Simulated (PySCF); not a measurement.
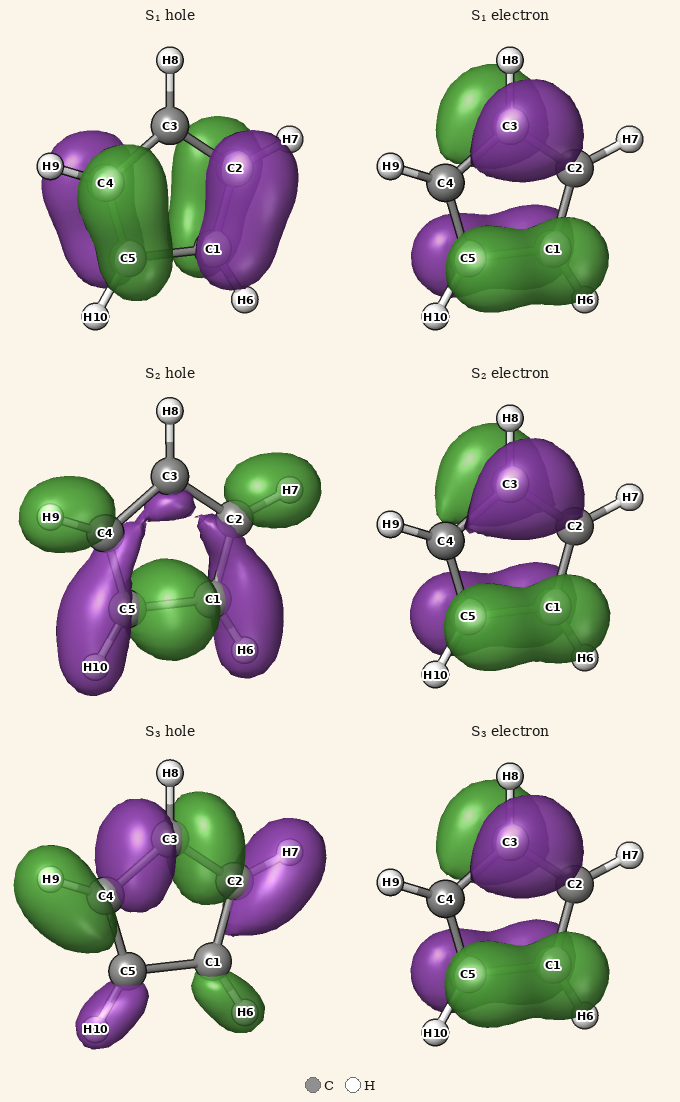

Figure. C₅H₅, charge +1, SMILES `C1=C[CH+]C=C1`. Leading natural transition orbitals (TDA singlet states).

Level of theory: PBE0/6-31+G* (PySCF), at a geometry from GFN2-xTB. This is a single-reference result, which may miss multireference character in this system. No frequency check shows the geometry to be a minimum.

Cartesian coordinates (Å):

```
C1      -0.7776    0.9374    0.0000
C2      -1.1795   -0.3500    0.0000
C3       0.0004   -1.1715    0.0000
C4       1.1796   -0.3493    0.0000
C5       0.7770    0.9379    0.0000
H6      -1.3665    1.8392    0.0000
H7      -2.1865   -0.7264    0.0000
H8       0.0008   -2.2546    0.0000
H9       2.1869   -0.7251    0.0000
H10      1.3653    1.8400    0.0000
```

> Describe these excited states.

By state:
- S₁: 1.01 eV (1229 nm), f = 0.004, π → π*; the leading pair carries 99 %; hole on C2 and C4 (26 % each), C1 and C5 (18 % each) and C3 (5 %), electron on C3 (36 %), C1 and C5 (21 % each) and C2 and C4 (7 % each); their centroids lie 0.2 Å apart.
- S₂: 4.15 eV (299 nm), f = 0.000 (dark), σ → π*; the leading pair carries 100 %; hole on C1 and C5 (27 % each), C2 and C4 (10 % each) and H6, H7, H9 and H10 (6 % each), electron on C3 (34 %), C1 and C5 (22 % each) and C2 and C4 (7 % each); their centroids lie 0.6 Å apart.
- S₃: 4.61 eV (269 nm), f = 0.000 (dark), σ → π*; the leading pair carries 100 %; hole on C3 (25 %), C2 and C4 (21 % each) and H7 and H9 (8 % each), electron on C3 (37 %), C1 and C5 (21 % each) and C2 and C4 (7 % each); their centroids lie 0.3 Å apart.

The PySCF run behind this (10 atoms in its input) took 55 s of wall time on one thread of Intel Xeon Platinum 8488C (Sapphire Rapids). The host was shared, so the time is rough.
